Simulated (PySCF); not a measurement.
## Electronic structure of CH11BNSi3 (SMILES [SiH3][B]C[SiH2]N[SiH3]) (doublet) in real space

The calculation's input:

```
{"job": {"kind": "epr", "basis": "pcH-1"}, "charge": 0, "multiplicity": 2}
Si     2.411301     0.493175    -1.084760
B      1.098660     0.629906     0.302255
C      0.613021    -0.087766     1.543950
Si    -0.626676    -1.410395     0.904846
N     -1.843561    -0.580874     0.011681
Si    -1.889386     1.016058    -0.694066
H      3.453168     1.530149    -0.933466
H      1.839867     0.682903    -2.435669
H      3.199775    -0.756428    -1.243303
H      0.060237     0.509863     2.272533
H      1.378925    -0.637902     2.097770
H      0.069085    -2.412042     0.084337
H     -1.253629    -2.065328     2.062703
H     -2.620053    -1.164384    -0.252690
H     -1.652446     2.012216     0.349303
H     -3.277418     1.122686    -1.170951
H     -0.967869     1.130193    -1.824384
```

Run with:

```sh
OMP_NUM_THREADS=1 python probes_run.py task.json out
```

Geometry: GFN2-xTB.

The calculation used UKS B3LYP, pcH-1 on B C H N Si, non-relativistic, mean-field spin-orbit, GIAO in PySCF 2.14.0, density-fitted response routines.

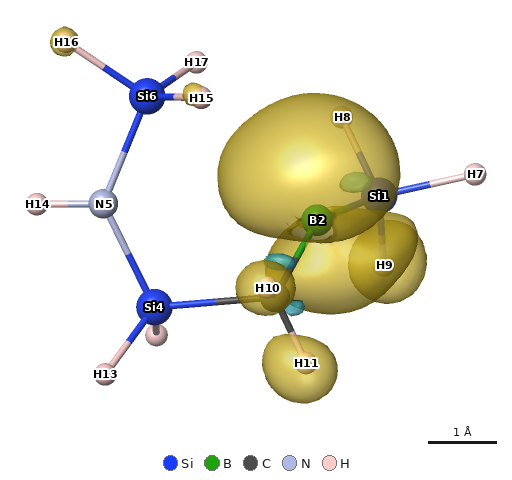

Figure 1. Isosurfaces of the spin density at +0.015 (yellow) and −0.015 e/Å³ (cyan), seen at a tilt.

Question: Describe the spin distribution.

Answer: The unpaired spin (1 electron) lies mostly on B2 (about 0.6) and Si1 (about 0.1), in electrons by Hirshfeld's partition.

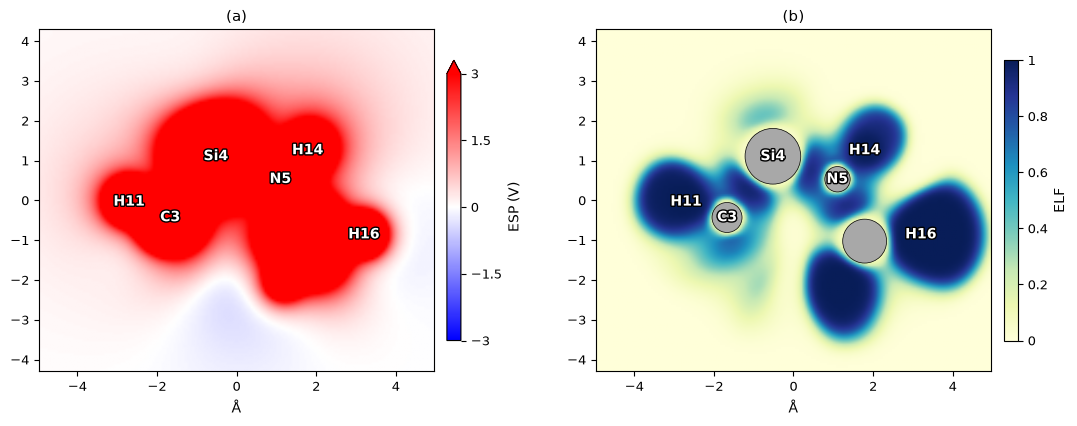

Figure 2. (a) molecular electrostatic potential; (b) ELF on the plane of atoms Si4, C3 and H11. Grey discs cover the atomic cores in the ELF map.

Question: Describe what can be read from this map.

Answer:
- Atoms in the plane: C, Si, N and H.
- Si–N (1.72 Å): the ELF peaks at about 0.90 between the atoms (a shared but strongly polarised pair).
- C–Si (1.92 Å): the ELF peaks at about 0.95 between the atoms: a shared electron pair.
- N–H (1.01 Å): the ELF climbs to about 1 towards the hydrogen, as it does in any bond to H; an ordinary covalent bond to hydrogen.
- C–H (1.09 Å): the ELF climbs to about 1 towards the hydrogen (an ordinary covalent bond to hydrogen).
- In this plane, outside the dense part of the molecule, the potential is most negative (−0.4 V) near H15, which lies off the plane.

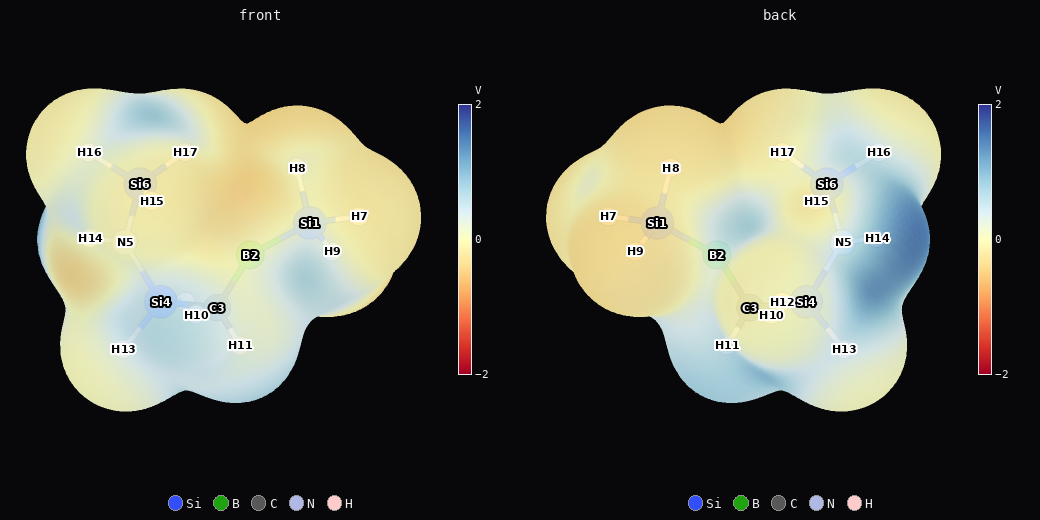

Figure 3. The electrostatic potential painted on the density surface at 0.001 e/bohr³, seen from the front and from behind; red is negative and blue positive.

Question: Which sites attract a positive test charge, and which a negative one?

Answer: A positive charge is drawn to the negative regions and a negative charge to the positive ones. The most negative region (about −0.4 V) lies over N5 and H15, the most positive (about +1.6 V) over H14.

The PySCF run behind this (17 atoms in its input) took 77 s (wall time) on one thread of Arm Neoverse V2, with a peak memory of 0.97 GiB. The host was shared with other jobs.
